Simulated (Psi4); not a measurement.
# Single-point calculation, with input and output: CH5OSi

System: CH5OSi, multiplicity 2, SMILES CO[SiH2].
Method: HF/6-311+G**, UHF (Psi4 1.11).

The geometry comes from this level: PBE0-D4/def2-TZVP.

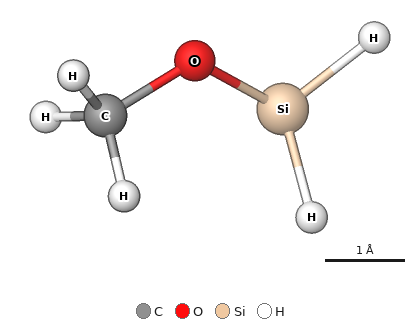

Figure 1. The structure as given in the input (ball-and-stick view, seen at a tilt).

Input file (ch5osi.in)
```
memory 1.6 GB

molecule system {
  0 2
  C     -0.271800     1.080800     0.340700
  O     -0.195600     0.114500    -0.681700
  Si    -0.003400    -1.496100    -0.407900
  H     -0.113000     2.063100    -0.106900
  H      0.493600     0.918800     1.108600
  H     -1.256300     1.070300     0.819300
  H      0.350800    -2.094700    -1.723600
  H      1.087900    -1.713800     0.595800
  symmetry c1
}

set {
  basis 6-311+G**
  reference uhf
  scf_type df
}

e, wfn = energy('hf', return_wfn=True)
```

Run on 1 thread of INTEL XEON PLATINUM @ 2.30GHz (Emerald Rapids), 24 GiB of memory available, shared host.

Launch command:
```bash
psi4 -n 1 ch5osi.in ch5osi.out
```

Output
```
Psi4 1.11 release

   => Loading Basis Set <=

    Name: 6-311+G**
    Role: ORBITAL
    Keyword: BASIS

         ---------------------------------------------------------
                                   SCF
                              UHF Reference
                        1 Threads,   1525 MiB Core
         ---------------------------------------------------------

  ==> Geometry <==

    Molecular point group: c1
    Full point group: C1

    Geometry (in Angstrom), charge = 0, multiplicity = 2:

       Center              X                  Y                   Z               Mass
    ------------   -----------------  -----------------  -----------------  -----------------
         C           -0.174802333612     1.520223545033     0.628000765353    12.000000000000
         O           -0.098602333612     0.553923545033    -0.394399234647    15.994914619570
         SI           0.093597666388    -1.056676454967    -0.120599234647    27.976926534650
         H           -0.016002333612     2.502523545033     0.180400765353     1.007825032230
         H            0.590597666388     1.358223545033     1.395900765353     1.007825032230
         H           -1.159302333612     1.509723545033     1.106600765353     1.007825032230
         H            0.447797666388    -1.655276454967    -1.436299234647     1.007825032230
         H            1.184897666388    -1.274376454967     0.883100765353     1.007825032230

  Running in c1 symmetry.

  Rotational constants: A =      1.35437  B =      0.19447  C =      0.17936 [cm^-1]
  Rotational constants: A =  40603.13070  B =   5830.17474  C =   5377.09150 [MHz]
  Nuclear repulsion =  109.472985545356423

  Charge       = 0
  Multiplicity = 2
  Electrons    = 33
  Nalpha       = 17
  Nbeta        = 16

  ==> Algorithm <==

  SCF Algorithm Type is DF.
  DIIS enabled.
  MOM disabled.
  Fractional occupation disabled.
  Guess Type is SAD.
  Energy threshold   = 1.00e-06
  Density threshold  = 1.00e-06
  Integral threshold = 1.00e-12

  ==> Primary Basis <==

  Basis Set: 6-311+G**
    Blend: 6-311+G**
    Number of shells: 54
    Number of basis functions: 104
    Number of Cartesian functions: 107
    Spherical Harmonics?: true
    Max angular momentum: 2

   => Loading Basis Set <=

    Name: (6-311+G** AUX)
    Role: JKFIT
    Keyword: DF_BASIS_SCF

  ==> Integral Setup <==

  DFHelper Memory: AOs need 0.044 GiB; user supplied 1.118 GiB.
  SCF_SUBTYPE=INCORE selected. In-core MEM_DF algorithm will be used.
  Using in-core AOs.

  ==> MemDFJK: Density-Fitted J/K Matrices <==

    J tasked:                   Yes
    K tasked:                   Yes
    wK tasked:                   No
    Memory [MiB]:              1144
    Algorithm:                 Core
    Schwarz Cutoff:           1E-12
    Mask sparsity (%):       1.7012
    Fitting Condition:        1E-10

   => Auxiliary Basis Set <=

  Basis Set: (6-311+G** AUX)
    Blend: HEAVY-AUG-CC-PVTZ-JKFIT
    Number of shells: 152
    Number of basis functions: 504
    Number of Cartesian functions: 617
    Spherical Harmonics?: true
    Max angular momentum: 4

  Minimum eigenvalue in the overlap matrix is 1.7223230760E-03.
  Reciprocal condition number of the overlap matrix is 2.1122353520E-04.
    Using symmetric orthogonalization.

  ==> Pre-Iterations <==

  SCF Guess: Superposition of Atomic Densities via on-the-fly atomic UHF (no occupation information).

   -------------------------
    Irrep   Nso     Nmo
   -------------------------
     A        104     104
   -------------------------
    Total     104     104
   -------------------------

  ==> Iterations <==

                           Total Energy        Delta E     RMS |[F,P]|

   @DF-UHF iter SAD:  -403.78998624072165   -4.03790e+02   0.00000e+00
   @DF-UHF iter   1:  -404.49201428812222   -7.02028e-01   4.27352e-03 ADIIS/DIIS
   @DF-UHF iter   2:  -404.56070514130329   -6.86909e-02   2.64515e-03 ADIIS/DIIS
   @DF-UHF iter   3:  -404.58840084305979   -2.76957e-02   5.13774e-04 ADIIS/DIIS
   @DF-UHF iter   4:  -404.59034164794616   -1.94080e-03   1.21420e-04 ADIIS/DIIS
   @DF-UHF iter   5:  -404.59053396154820   -1.92314e-04   3.70387e-05 DIIS
   @DF-UHF iter   6:  -404.59055763965551   -2.36781e-05   1.53671e-05 DIIS
   @DF-UHF iter   7:  -404.59056315811085   -5.51846e-06   5.62310e-06 DIIS
   @DF-UHF iter   8:  -404.59056394744141   -7.89331e-07   1.79001e-06 DIIS
   @DF-UHF iter   9:  -404.59056401323676   -6.57953e-08   6.27053e-07 DIIS
  Energy and wave function converged.

  ==> Post-Iterations <==

   @Spin Contamination Metric:   3.250735932E-03
   @S^2 Expected:                7.500000000E-01
   @S^2 Observed:                7.532507359E-01
   @S   Expected:                5.000000000E-01
   @S   Observed:                5.000000000E-01

    Orbital Energies [Eh]
    ---------------------

    Alpha Occupied:

       1A    -68.806284     2A    -20.557815     3A    -11.284577
       4A     -6.150657     5A     -4.263265     6A     -4.255043
       7A     -4.253995     8A     -1.364706     9A     -0.938052
      10A     -0.735087    11A     -0.643412    12A     -0.631543
      13A     -0.605015    14A     -0.501813    15A     -0.487802
      16A     -0.465080    17A     -0.324542

    Alpha Virtual:

      18A      0.064719    19A      0.066548    20A      0.081342
      21A      0.085275    22A      0.098480    23A      0.117493
      24A      0.119232    25A      0.154057    26A      0.169056
      27A      0.180013    28A      0.218725    29A      0.267790
      30A      0.288429    31A      0.304379    32A      0.326741
      33A      0.334964    34A      0.356386    35A      0.374073
      36A      0.378132    37A      0.393417    38A      0.429072
      39A      0.485991    40A      0.519467    41A      0.543686
      42A      0.580088    43A      0.585951    44A      0.671751
      45A      0.730970    46A      0.786171    47A      0.797985
      48A      0.824001    49A      0.862671    50A      0.897808
      51A      0.944636    52A      1.054976    53A      1.119307
      54A      1.163107    55A      1.238791    56A      1.269205
      57A      1.380002    58A      1.406190    59A      1.430052
      60A      1.460318    61A      1.503926    62A      1.560326
      63A      1.623320    64A      1.704959    65A      1.720558
      66A      1.783813    67A      1.793993    68A      1.816047
      69A      1.849448    70A      1.893879    71A      1.946423
      72A      1.959719    73A      2.030812    74A      2.223065
      75A      2.315053    76A      2.389672    77A      2.419314
      78A      2.461011    79A      2.745757    80A      2.803233
      81A      2.819135    82A      2.828660    83A      2.849435
      84A      2.924348    85A      2.958844    86A      3.133694
      87A      3.277608    88A      3.361661    89A      3.425869
      90A      3.540321    91A      3.745505    92A      4.180874
      93A      4.204803    94A      4.468017    95A      5.566918
      96A      5.618797    97A      6.083776    98A      6.156844
      99A     12.191149   100A     12.297960   101A     12.368519
     102A     25.053207   103A     51.591382   104A    143.927730

    Beta Occupied:

       1A    -68.800293     2A    -20.553377     3A    -11.284796
       4A     -6.142230     5A     -4.251768     6A     -4.250582
       7A     -4.242147     8A     -1.353560     9A     -0.935976
      10A     -0.711335    11A     -0.632269    12A     -0.626948
      13A     -0.581735    14A     -0.492879    15A     -0.463243
      16A     -0.453543

    Beta Virtual:

      17A      0.036207    18A      0.069178    19A      0.069747
      20A      0.083161    21A      0.102311    22A      0.112015
      23A      0.118594    24A      0.125652    25A      0.163054
      26A      0.189930    27A      0.201125    28A      0.230817
      29A      0.270293    30A      0.291709    31A      0.307620
      32A      0.334350    33A      0.337574    34A      0.359939
      35A      0.379123    36A      0.396773    37A      0.411614
      38A      0.439354    39A      0.496947    40A      0.534581
      41A      0.550860    42A      0.588960    43A      0.598725
      44A      0.694701    45A      0.734992    46A      0.791206
      47A      0.807879    48A      0.843732    49A      0.875350
      50A      0.920787    51A      0.976647    52A      1.063447
      53A      1.127823    54A      1.169896    55A      1.243568
      56A      1.276520    57A      1.382936    58A      1.415712
      59A      1.463381    60A      1.475548    61A      1.513061
      62A      1.563561    63A      1.634148    64A      1.705243
      65A      1.727542    66A      1.790874    67A      1.795318
      68A      1.817381    69A      1.857137    70A      1.899171
      71A      1.947106    72A      1.961579    73A      2.031689
      74A      2.230709    75A      2.315493    76A      2.394618
      77A      2.421919    78A      2.461647    79A      2.745846
      80A      2.803585    81A      2.819857    82A      2.829401
      83A      2.849866    84A      2.931619    85A      2.965629
      86A      3.134244    87A      3.287197    88A      3.365545
      89A      3.431330    90A      3.546694    91A      3.750305
      92A      4.181204    93A      4.205527    94A      4.470497
      95A      5.577729    96A      5.623463    97A      6.086255
      98A      6.168470    99A     12.208047   100A     12.300496
     101A     12.371147   102A     25.053059   103A     51.594092
     104A    143.932513

    Final Occupation by Irrep:
              A
    DOCC [    16 ]
    SOCC [     1 ]
    NA   [    17 ]
    NB   [    16 ]

  @DF-UHF Final Energy:  -404.59056401323676

   => Energetics <=

    Nuclear Repulsion Energy =            109.4729855453564227
    One-Electron Energy =                -776.0817161767915877
    Two-Electron Energy =                 262.0181666181983928
    Total Energy =                       -404.5905640132367580

  UHF NO Occupations:
  HONO-2 :   15  A 1.9997370
  HONO-1 :   16  A 1.9987753
  HONO-0 :   17  A 1.0000000
  LUNO+0 :   18  A 0.0012247
  LUNO+1 :   19  A 0.0002630
  LUNO+2 :   20  A 0.0000758
  LUNO+3 :   21  A 0.0000268

Computation Completed

Properties will be evaluated at   0.000000,   0.000000,   0.000000 [a0]

Properties computed using the SCF density matrix

 Multipole Moments:

 ------------------------------------------------------------------------------------
     Multipole            Electronic (a.u.)      Nuclear  (a.u.)        Total (a.u.)
 ------------------------------------------------------------------------------------

 L = 1.  Multiply by 2.5417464519 to convert [e a0] to [Debye]
 Dipole X            :         -1.0536076            0.9840238           -0.0695837
 Dipole Y            :         -2.1627141            2.2678168            0.1051027
 Dipole Z            :         -1.4422115            1.9920080            0.5497966
 Magnitude           :                                                    0.5640609

 ------------------------------------------------------------------------------------

	total time  =          1 seconds =       0.02 minutes

    Psi4 run time: 0:00:00.90
```

Summary

```json
{"quantity": "outcome", "value": "converged"}
{"quantity": "total energy", "value": "−404.590564 hartree"}
{"quantity": "basis functions", "value": "104"}
{"quantity": "⟨S²⟩", "value": "0.753"}
{"quantity": "dipole moment", "value": "1.43 D"}
{"quantity": "wall time", "value": "1.7 s"}
{"quantity": "peak memory", "value": "0.23 GiB"}
```
